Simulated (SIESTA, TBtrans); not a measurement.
# 9 atomic layers of Si(001), Si-terminated, between Fe(100) leads (relaxed at zero bias, lead layers held): electron transport

Aim: how much does the transmission of 9 atomic layers of Si(001), Si-terminated, between Fe(100) leads (relaxed at zero bias, lead layers held) hang on the level of theory, and what does each level cost? The current runs along the third cell vector; the first and last atoms are layers of the leads.

Method: PBE, numerical atomic orbitals (DZP), PseudoDojo norm-conserving files converted to PSML; other levels are named step by step, in the first sound run; inputs show where later runs differ, in SIESTA 5.4.2 and TBtrans 5.4.2.

**1. The starting structure**

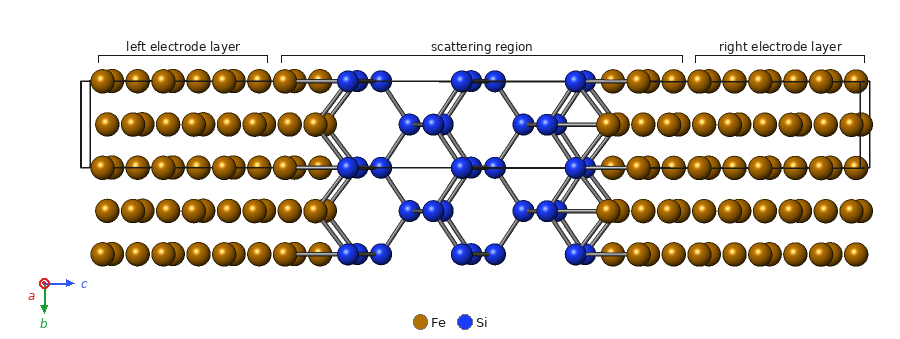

The cell as given, from the side, with the c axis across the page (iron orange, silicon blue). 1×2×1 cells are drawn. Some periodic images of atoms are drawn too.

The cell holds 43 atoms: 34 Fe and 9 Si. Its edges and angles: a = 4.002 Å, b = 4.002 Å, c = 36.268 Å, α = 90.0°, β = 90.0°, γ = 90.0°. Regions: left electrode layer, 12 atoms (12 Fe); scattering region, 19 atoms (10 Fe and 9 Si); right electrode layer, 12 atoms (12 Fe). The structure's axis is c.

**2. Relaxation with the leads held**

The cell was put together by a script, and a conductance hangs on how the channel binds, so the channel relaxes first, in a cell of fixed length. The input lists the atoms that are held; the electrode layers are among them, since they must match the electrode run.

Contents of RELAX.fdf:

```
SystemLabel RELAX
NumberOfAtoms 43
NumberOfSpecies 2
%block ChemicalSpeciesLabel
  1 26 Fe
  2 14 Si
%endblock ChemicalSpeciesLabel
LatticeConstant 1.0 Ang
%block LatticeVectors
  4.002224 0.000000 0.000000
  0.000000 4.002224 0.000000
  0.000000 0.000000 36.268281
%endblock LatticeVectors
AtomicCoordinatesFormat Ang
%block AtomicCoordinatesAndAtomicSpecies
  0.000000 0.000000 0.707500 1
  2.001112 2.001112 0.707500 1
  2.001112 0.000000 2.122500 1
  0.000000 2.001112 2.122500 1
  0.000000 0.000000 3.537500 1
  2.001112 2.001112 3.537500 1
  2.001112 0.000000 4.952500 1
  0.000000 2.001112 4.952500 1
  0.000000 0.000000 6.367500 1
  2.001112 2.001112 6.367500 1
  2.001112 0.000000 7.782500 1
  0.000000 2.001112 7.782500 1
  0.000000 0.000000 9.197500 1
  2.001112 2.001112 9.197500 1
  2.001112 0.000000 10.612500 1
  0.000000 2.001112 10.612500 1
  0.000000 0.000000 12.127640 2
  2.001112 0.000000 13.452390 2
  2.001112 2.001112 14.777140 2
  0.000000 2.001112 16.101890 2
  0.000000 0.000000 17.426640 2
  2.001112 0.000000 18.751390 2
  2.001112 2.001112 20.076140 2
  0.000000 2.001112 21.400890 2
  0.000000 0.000000 22.725640 2
  2.001112 0.000000 24.240781 1
  0.000000 2.001112 24.240781 1
  0.000000 0.000000 25.655781 1
  2.001112 2.001112 25.655781 1
  2.001112 0.000000 27.070781 1
  0.000000 2.001112 27.070781 1
  0.000000 0.000000 28.485781 1
  2.001112 2.001112 28.485781 1
  2.001112 0.000000 29.900781 1
  0.000000 2.001112 29.900781 1
  0.000000 0.000000 31.315781 1
  2.001112 2.001112 31.315781 1
  2.001112 0.000000 32.730781 1
  0.000000 2.001112 32.730781 1
  0.000000 0.000000 34.145781 1
  2.001112 2.001112 34.145781 1
  2.001112 0.000000 35.560781 1
  0.000000 2.001112 35.560781 1
%endblock AtomicCoordinatesAndAtomicSpecies
%block DM.InitSpin
  1 2.50
  2 2.50
  3 2.50
  4 2.50
  5 2.50
  6 2.50
  7 2.50
  8 2.50
  9 2.50
  10 2.50
  11 2.50
  12 2.50
  13 2.50
  14 2.50
  15 2.50
  16 2.50
  26 2.50
  27 2.50
  28 2.50
  29 2.50
  30 2.50
  31 2.50
  32 2.50
  33 2.50
  34 2.50
  35 2.50
  36 2.50
  37 2.50
  38 2.50
  39 2.50
  40 2.50
  41 2.50
  42 2.50
  43 2.50
%endblock DM.InitSpin
XC.Functional GGA
XC.Authors PBE
PAO.BasisSize DZP
PAO.EnergyShift 0.01 Ry
PAO.SplitNorm 0.15
Mesh.Cutoff 200 Ry
ElectronicTemperature 1200 K
Spin polarized
MaxSCFIterations 100
SCF.MustConverge false
SCF.DM.Tolerance 0.001
SCF.H.Tolerance 0.01 eV
SCF.Mixer.Method Pulay
SCF.Mixer.Weight 0.1
SCF.Mixer.History 8
WriteMullikenPop 1
%block kgrid.MonkhorstPack
  3 0 0 0.0
  0 3 0 0.0
  0 0 1 0.0
%endblock kgrid.MonkhorstPack
MD.TypeOfRun Broyden
MD.Steps 14
MD.MaxForceTol 0.1 eV/Ang
MD.MaxDispl 0.15 Ang
Geometry.Must.Converge false
WriteForces true
WriteMDXmol true
%block Geometry.Constraints
  atom [1 -- 12]
  atom [32 -- 43]
%endblock Geometry.Constraints
```

On the command line:

```bash
OMP_NUM_THREADS=1 mpirun -n 4 siesta RELAX.fdf > relax.out
```

What it wrote:

```text
[set-up: chosen lines alone; mixer, timer, moment and ruler lines and repeats of a warning are left out throughout]
                           *  WELCOME TO SIESTA  *
reinit: Reading from file RELAX.fdf
reinit: System Label: RELAX
Semicore shell(s) with  8 electrons included in the valence for Fe
%block PAO.Basis                 # Define Basis set
# WARNING: This information might be incomplete!
Fe                    5                    # Species label, number of l-shells
 n=3   0   1                         # n, l, Nzeta
   2.379
   1.000
 n=4   0   2                         # n, l, Nzeta
   6.575      4.796
   1.000      1.000
 n=3   1   1                         # n, l, Nzeta
   2.635
   1.000
 n=4   1   1                         # n, l, Nzeta
   6.575
   1.000
 n=3   2   2                         # n, l, Nzeta
   4.098      2.575
   1.000      1.000
Si                    2                    # Species label, number of l-shells
 n=3   0   2                         # n, l, Nzeta
   5.392      3.847
   1.000      1.000
 n=3   1   2 P   1                   # n, l, Nzeta, Polarization, NzetaPol
   6.844      4.952
   1.000      1.000
%endblock PAO.Basis
siesta: System type = bulk
initatomlists: Number of atoms, orbitals, and projectors:     43   763   774
redata: Spin configuration                          = collinear
redata: Mesh Cutoff                                 =   200.0000 Ry
redata: Max. number of SCF Iter                     =      100
Total number of electrons:   580.000000
siesta: k-grid: Number of k-points = 5
  [ 1 -- 12 ]
  [ 32 -- 43 ]
                        Begin Broyden opt. move =      0
Attempting to read DM from file... Failed...
InitMesh: MESH = 36 x 36 x 320 = 414720
InitMesh: Mesh cutoff (required, used) =   200.000   215.153 Ry
[...]
iscf     Eharris(eV)        E_KS(eV)     FreeEng(eV)     dDmax    Ef(eV) dHmax(eV)
   scf:    1  -114059.284405  -116036.225120  -116037.923392  0.695735 -2.409986190.959805
   scf:    2   353000.049421    34010.015272    34009.403453  1.803636 -7.237428**********
   scf:    3    26311.068539   -94625.611365   -94627.049607  1.909151 -4.067651916.013375
   scf:    4  -109378.381309  -115308.521099  -115310.356092  0.895060 -3.566666132.000417
   scf:    5  -116536.167480  -116748.495351  -116749.735531  0.535797 -3.708899 89.265085
   scf:    6  -116388.587754  -116665.527581  -116666.742535  0.104497 -3.735221112.308152
   scf:    7  -116926.606061  -116907.518897  -116908.737903  0.113175 -3.805350 33.605052
   scf:    8  -116184.832627  -116731.404948  -116732.790985  0.232452 -4.081054106.157645
   scf:    9  -116716.444641  -116743.621663  -116745.023623  0.105354 -4.160788109.739360
   scf:   10  -116685.247206  -116919.589075  -116920.770494  0.247430 -4.211889 38.358522
   scf:   11  -116944.112047  -116954.892104  -116956.169222  0.166953 -4.315631  6.857223
   scf:   12  -116951.581505  -116956.710179  -116957.987920  0.072556 -4.432478  9.789924
[... 144 or more further cycles, with the geometry moves between them ...]
   scf:    6  -116970.109805  -116957.711444  -116958.889499  0.042989 -4.549281 12.036078
   scf:    7  -116960.277485  -116959.178750  -116960.359380  0.009366 -4.546275  8.459295
   scf:    8  -116961.107015  -116960.422255  -116961.602942  0.011038 -4.545285  3.317162
   scf:    9  -116959.498042  -116960.410141  -116961.591493  0.009195 -4.542823  3.334134
   scf:   10  -116960.708760  -116960.633025  -116961.814512  0.003528 -4.543604  0.703890
   scf:   11  -116960.644730  -116960.643505  -116961.824788  0.001458 -4.543865  0.074682
   scf:   12  -116960.643319  -116960.643518  -116961.824893  0.000352 -4.543923  0.045733
   scf:   13  -116960.643457  -116960.643527  -116961.824903  0.000156 -4.543925  0.055191
   scf:   14  -116960.643537  -116960.643556  -116961.824928  0.000110 -4.543927  0.046050
   scf:   15  -116960.643586  -116960.643581  -116961.824966  0.000116 -4.543951  0.023009
   scf:   16  -116960.643527  -116960.643570  -116961.824966  0.000179 -4.543999  0.017436
   scf:   17  -116960.643547  -116960.643569  -116961.824981  0.000051 -4.543971  0.009401
SCF Convergence by DM+H criterion
max |DM_out - DM_in|         :     0.0000505389
max |H_out - H_in|      (eV) :     0.0094011753
SCF cycle converged after 17 iterations
[...]
siesta: E_KS(eV) =          -116960.6436
[...]
Max    0.097546    constrained
[...]
[... cut ...]
[...]
outcoor: Relaxed atomic coordinates (Ang):
[...]
siesta: Final energy (eV):
siesta:  Band Struct. =  -20103.549587
siesta:       Kinetic =   53686.897193
siesta:       Hartree =  456793.931442
siesta:         Edftu =       0.000000
siesta:       Eso     =       0.000000
siesta:    Ext. field =       0.000000
siesta:         Exch. =  -15895.892242
siesta:         Corr. =    -937.893470
siesta:     Bulk bias =       0.000000
siesta:   Exch.-corr. =  -16833.785712
siesta:  Ion-electron = -970462.219508
siesta:       Ion-ion =  359854.533016
siesta:       Ekinion =       0.000000
siesta: D3 dispersion =       0.000000
siesta:         Total = -116960.643569
siesta:         Fermi =      -4.543971
[...]
WARNING: BASIS_ENTHALPY and BASIS_HARRIS_ENTHALPY files are deprecated. They will be removed in future releases.
[...]
Job completed
Job completed
```

Elapsed: 30 min, on 4 MPI ranks of AMD EPYC 7R13 (Zen 3), shared host; peak memory 1.2 GiB.

The steps of the relaxation:

```
step  energy less that of the first step (eV)
   1                                   0.0000
   2                                  -0.0934
   3                                  -0.3185
   4                                  -0.3227
   5                                  -0.3568
   6                                  -0.3625
   7                                  -0.3774
   8                                  -0.3827
   9                                  -0.3821
  10                                  -0.3861
```

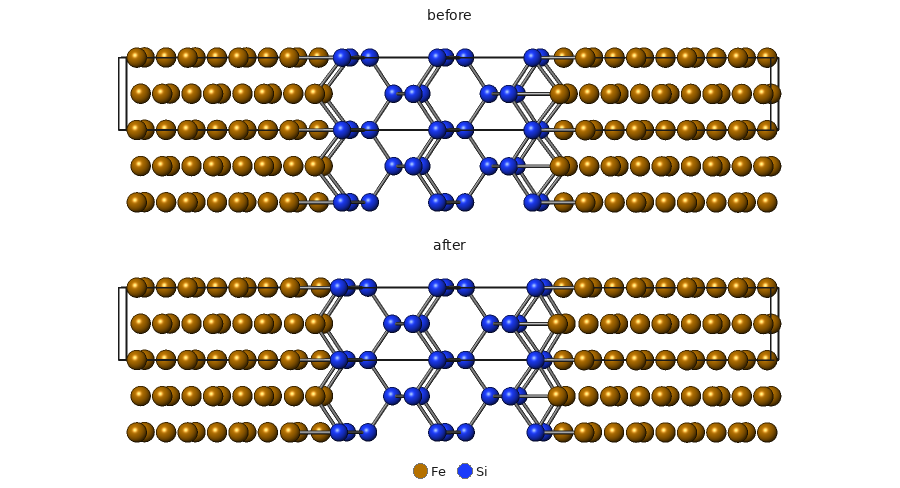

Before and after, at one scale.

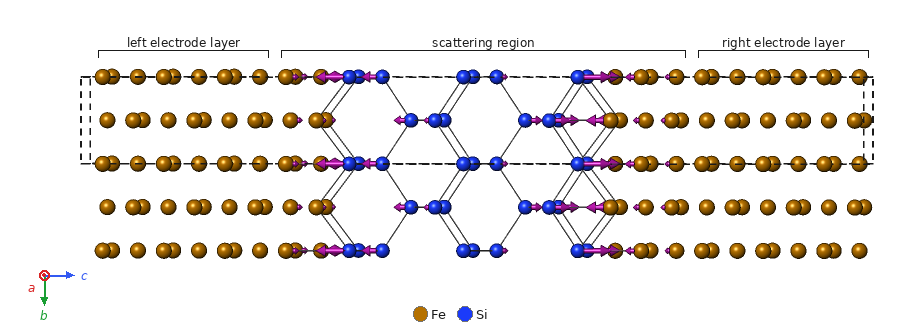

Displacements in the relaxation, exaggerated; the longest in the cell stands for 0.17 Å. 1×2×1 cells are drawn. Some periodic images of atoms are drawn too.

The atoms that moved most (Å):

```
atom     dx     dy      dz  length
Si17  0.000  0.000  -0.174   0.174
Si25  0.000  0.000   0.172   0.172
Fe27  0.000  0.000  -0.117   0.117
Fe15  0.000  0.000   0.110   0.110
Si18  0.000  0.000  -0.098   0.098
Si24  0.000  0.000   0.097   0.097
Si23  0.000  0.000   0.073   0.073
Si19  0.000  0.000  -0.073   0.073
```

Numbers from this step:

```yaml
free_energy: -116961.8250 eV
fermi_energy: -4.544 eV
orbitals: 763
largest_force_component_on_a_free_atom: 0.09755 eV/Å
geometry_steps: 11
```

Mulliken moment by element, in μB:

| element | atoms | mean | spread (r.m.s.) | least | largest |
| --- | --- | --- | --- | --- | --- |
| Fe | 34 | 2.27 | 0.07 | 2.21 | 2.44 |
| Si | 9 | -0.03 | 0.08 | -0.17 | 0.04 |

The atoms farthest from the mean of their element:

| atom | x, y, z (Å) | Mulliken moment (μB) |
| --- | --- | --- |
| Fe13 | 0.00, 0.00, 9.24 | 2.44 |
| Fe16 | 0.00, 2.00, 10.64 | 2.44 |
| Fe26 | 2.00, 0.00, 24.21 | 2.44 |
| Fe28 | 0.00, 0.00, 25.59 | 2.42 |
| Si25 | 0.00, 0.00, 22.90 | -0.17 |
| Si17 | 0.00, 0.00, 11.95 | -0.17 |
| Fe14 | 2.00, 2.00, 9.23 | 2.37 |
| Fe30 | 2.00, 0.00, 27.04 | 2.36 |

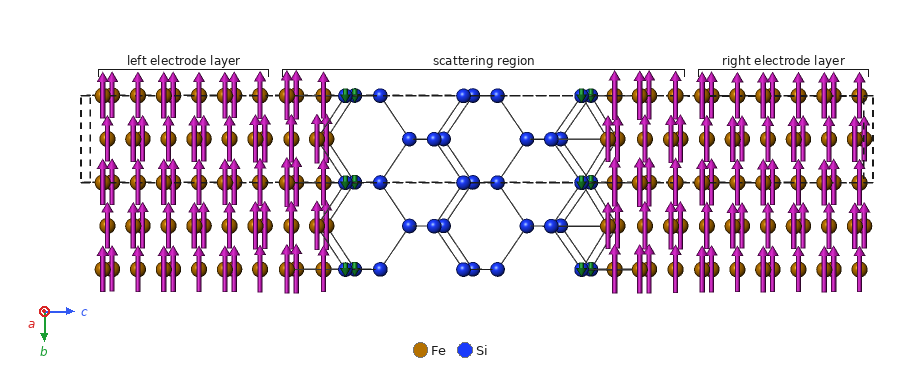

Mulliken moment as arrows, the longest 2.44 μB. Up and down stand for the sign. Arrows give size and sign along the axis of quantisation, drawn up and down the page. Each arrow also spans its atom, so small moments look longer than they are. The two directions have two colours. 1×2×1 cells are drawn. Some periodic images of atoms are drawn too.

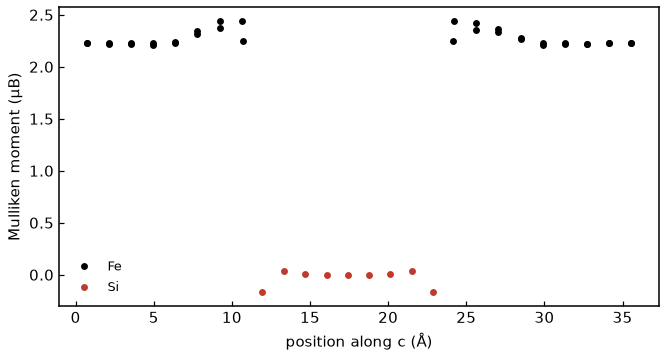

Mulliken moment along the cell.

The path lists 10 of the run's 11 geometries; the energy of the last one is missing from the table. From the first geometry to the last the energy changes by -0.387 eV.

**3. The electrode**

This step: PBE, numerical atomic orbitals (DZP), PseudoDojo norm-conserving files converted to PSML; periodic bulk run (SIESTA 5.4.2).

System of this step: principal layer of the lead. The cell holds 12 atoms: 12 Fe. Its edges and angles: a = 4.002 Å, b = 4.002 Å, c = 8.490 Å, α = 90.0°, β = 90.0°, γ = 90.0°. The structure's axis is c.

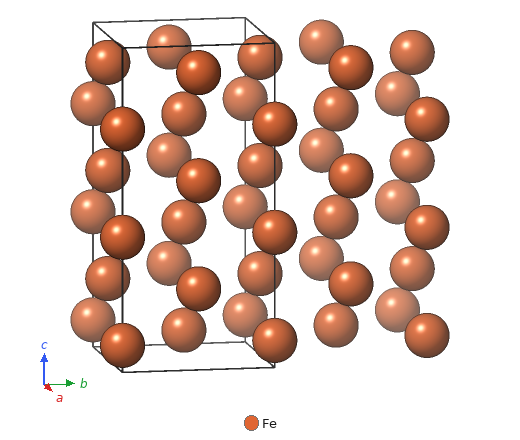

The cell of this step (iron orange). 1×2×1 cells are drawn. Some periodic images of atoms are drawn too.

The half-infinite leads enter through self-energies, which come from the Hamiltonian of one bulk principal layer. This run also gives the lead's Fermi level, to which the junction is matched.

Contents of ELEC.fdf:

```
SystemLabel ELEC
NumberOfAtoms 12
NumberOfSpecies 2
%block ChemicalSpeciesLabel
  1 26 Fe
  2 14 Si
%endblock ChemicalSpeciesLabel
LatticeConstant 1.0 Ang
%block LatticeVectors
  4.002224 0.000000 0.000000
  0.000000 4.002224 0.000000
  0.000000 0.000000 8.490000
%endblock LatticeVectors
AtomicCoordinatesFormat Ang
%block AtomicCoordinatesAndAtomicSpecies
  0.000000 0.000000 0.707500 1
  2.001112 2.001112 0.707500 1
  2.001112 0.000000 2.122500 1
  0.000000 2.001112 2.122500 1
  0.000000 0.000000 3.537500 1
  2.001112 2.001112 3.537500 1
  2.001112 0.000000 4.952500 1
  0.000000 2.001112 4.952500 1
  0.000000 0.000000 6.367500 1
  2.001112 2.001112 6.367500 1
  2.001112 0.000000 7.782500 1
  0.000000 2.001112 7.782500 1
%endblock AtomicCoordinatesAndAtomicSpecies
%block DM.InitSpin
  1 2.50
  2 2.50
  3 2.50
  4 2.50
  5 2.50
  6 2.50
  7 2.50
  8 2.50
  9 2.50
  10 2.50
  11 2.50
  12 2.50
%endblock DM.InitSpin
XC.Functional GGA
XC.Authors PBE
PAO.BasisSize DZP
PAO.EnergyShift 0.01 Ry
PAO.SplitNorm 0.15
Mesh.Cutoff 300 Ry
ElectronicTemperature 300 K
Spin polarized
MaxSCFIterations 200
SCF.MustConverge true
SCF.DM.Tolerance 0.0001
SCF.H.Tolerance 0.001 eV
SCF.Mixer.Method Pulay
SCF.Mixer.Weight 0.05
SCF.Mixer.History 10
WriteMullikenPop 1
%block kgrid.MonkhorstPack
  6 0 0 0.0
  0 6 0 0.0
  0 0 12 0.0
%endblock kgrid.MonkhorstPack
Diag.ParallelOverK true
TS.HS.Save true
TS.DE.Save true
```

On the command line:

```bash
OMP_NUM_THREADS=1 mpirun -n 4 siesta ELEC.fdf > periodic.lead.out
```

What it wrote:

```text
[set-up: chosen lines alone; mixer, timer, moment and ruler lines and repeats of a warning are left out throughout]
                           *  WELCOME TO SIESTA  *
reinit: Reading from file ELEC.fdf
reinit: System Label: ELEC
Semicore shell(s) with  8 electrons included in the valence for Fe
%block PAO.Basis                 # Define Basis set
# WARNING: This information might be incomplete!
Fe                    5                    # Species label, number of l-shells
 n=3   0   1                         # n, l, Nzeta
   2.379
   1.000
 n=4   0   2                         # n, l, Nzeta
   6.575      4.796
   1.000      1.000
 n=3   1   1                         # n, l, Nzeta
   2.635
   1.000
 n=4   1   1                         # n, l, Nzeta
   6.575
   1.000
 n=3   2   2                         # n, l, Nzeta
   4.098      2.575
   1.000      1.000
Si                    2                    # Species label, number of l-shells
 n=3   0   2                         # n, l, Nzeta
   5.392      3.847
   1.000      1.000
 n=3   1   2 P   1                   # n, l, Nzeta, Polarization, NzetaPol
   6.844      4.952
   1.000      1.000
%endblock PAO.Basis
siesta: System type = bulk
initatomlists: Number of atoms, orbitals, and projectors:     12   228   216
redata: Spin configuration                          = collinear
redata: Mesh Cutoff                                 =   300.0000 Ry
redata: Max. number of SCF Iter                     =      200
Total number of electrons:   192.000000
siesta: k-grid: Number of k-points = 240
Attempting to read DM from file... Failed...
InitMesh: MESH = 48 x 48 x 90 = 207360
InitMesh: Mesh cutoff (required, used) =   300.000   310.579 Ry
[...]
iscf     Eharris(eV)        E_KS(eV)     FreeEng(eV)     dDmax    Ef(eV) dHmax(eV)
   scf:    1   -40762.544080   -40880.024377   -40880.044631  0.476483 -2.216763 11.382260
   scf:    2   -40898.019531   -40889.247232   -40889.270208  0.043754 -2.578233  9.795123
   scf:    3   -40921.510044   -40915.604596   -40915.634111  0.238028 -4.828814  0.719027
   scf:    4   -40915.301883   -40915.642905   -40915.673282  0.023553 -4.565821  0.839085
   scf:    5   -40916.151917   -40915.890375   -40915.919461  0.038022 -4.657958  0.258411
   scf:    6   -40915.930460   -40915.914715   -40915.943966  0.004598 -4.704179  0.086423
   scf:    7   -40915.912723   -40915.917021   -40915.946483  0.008987 -4.748558  0.094953
   scf:    8   -40915.920448   -40915.919674   -40915.948928  0.001899 -4.727438  0.006104
   scf:    9   -40915.919744   -40915.919715   -40915.948949  0.000348 -4.728325  0.003049
   scf:   10   -40915.919711   -40915.919713   -40915.948948  0.000030 -4.728475  0.003539
   scf:   11   -40915.919716   -40915.919715   -40915.948948  0.000013 -4.728468  0.003493
   scf:   12   -40915.919752   -40915.919735   -40915.948951  0.000126 -4.727093  0.000810
mix: Pulay -- inversion failed, > SVD [rank/size] 7 / 9
   scf:   13   -40915.919733   -40915.919734   -40915.948951  0.000009 -4.727110  0.000733
SCF Convergence by DM+H criterion
max |DM_out - DM_in|         :     0.0000090435
max |H_out - H_in|      (eV) :     0.0007327131
SCF cycle converged after 13 iterations
[...]
siesta: E_KS(eV) =           -40915.9197
[...]
Max    0.000000    constrained
[...]
siesta: Final energy (eV):
siesta:  Band Struct. =   -6998.887459
siesta:       Kinetic =   18810.430179
siesta:       Hartree =    9997.167212
siesta:         Edftu =       0.000000
siesta:       Eso     =       0.000000
siesta:    Ext. field =       0.000000
siesta:         Exch. =   -5493.551746
siesta:         Corr. =    -315.207046
siesta:     Bulk bias =       0.000000
siesta:   Exch.-corr. =   -5808.758792
siesta:  Ion-electron =  -39971.668682
siesta:       Ion-ion =  -23943.089651
siesta:       Ekinion =       0.000000
siesta: D3 dispersion =       0.000000
siesta:         Total =  -40915.919734
siesta:         Fermi =      -4.727110
[...]
WARNING: BASIS_ENTHALPY and BASIS_HARRIS_ENTHALPY files are deprecated. They will be removed in future releases.
[...]
Mulliken Atomic Populations:
Atom #   charge [q] valence [e]      Sz [e]  Species
     1    -0.000000   16.000000    2.223468  Fe
     2     0.000000   16.000000    2.223468  Fe
     3    -0.000000   16.000000    2.223468  Fe
     4     0.000000   16.000000    2.223468  Fe
     5    -0.000000   16.000000    2.223468  Fe
     6     0.000000   16.000000    2.223468  Fe
     7    -0.000000   16.000000    2.223468  Fe
     8     0.000000   16.000000    2.223468  Fe
     9    -0.000000   16.000000    2.223468  Fe
    10     0.000000   16.000000    2.223468  Fe
    11    -0.000000   16.000000    2.223468  Fe
    12     0.000000   16.000000    2.223468  Fe
-------------------------------------------
 Total    -0.000000               26.681613
[...]
Job completed
Job completed
```

It took 67 s on 4 MPI ranks; peak memory 0.94 GiB.

Numbers from this step:

```
free energy                                    : -40915.9490 eV
Fermi energy                                   : -4.727 eV
orbitals                                       : 228
largest coupling past the next principal layer : 0 eV
```

Mulliken moment by atom:

| atom | Mulliken moment (μB) |
| --- | --- |
| Fe1 | 2.22 |
| Fe2 | 2.22 |
| Fe3 | 2.22 |
| Fe4 | 2.22 |
| Fe5 | 2.22 |
| Fe6 | 2.22 |
| Fe7 | 2.22 |
| Fe8 | 2.22 |
| Fe9 | 2.22 |
| Fe10 | 2.22 |
| Fe11 | 2.22 |
| Fe12 | 2.22 |

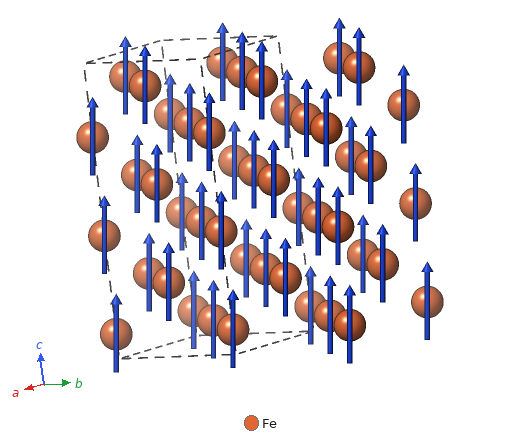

Mulliken moment as arrows, the longest 2.22 μB. Up and down stand for the sign. Arrows give size and sign along the axis of quantisation, drawn up and down the page. 1×2×1 cells are drawn. Some periodic images of atoms are drawn too.

SIESTA lists orbital radii in bohr. The longest on the lead's atoms, 6.58 bohr, is 3.48 Å, so two such orbitals overlap up to 6.96 Å; the nearest atoms of layers two apart are 10.11 Å apart. The projectors of the pseudopotentials let the Hamiltonian reach a little farther than the overlap.

A principal layer may touch only the next one. The stored Hamiltonian has no element past the next layer.

(Continued in part 2 of 4.)

[Logs are printed without paths, hosts, clocks, repeated set-up lines and the standing remarks that a program may print on its own settings, such as how far it seeks lower states.]

[Hosts, paths, dates, database ids (printed as entryN), source tags and the programs' standing remarks are cut or masked in the printed files.]

[The hand estimate by Mott's formula is printed only where it lies within 25 % of the full integral.]
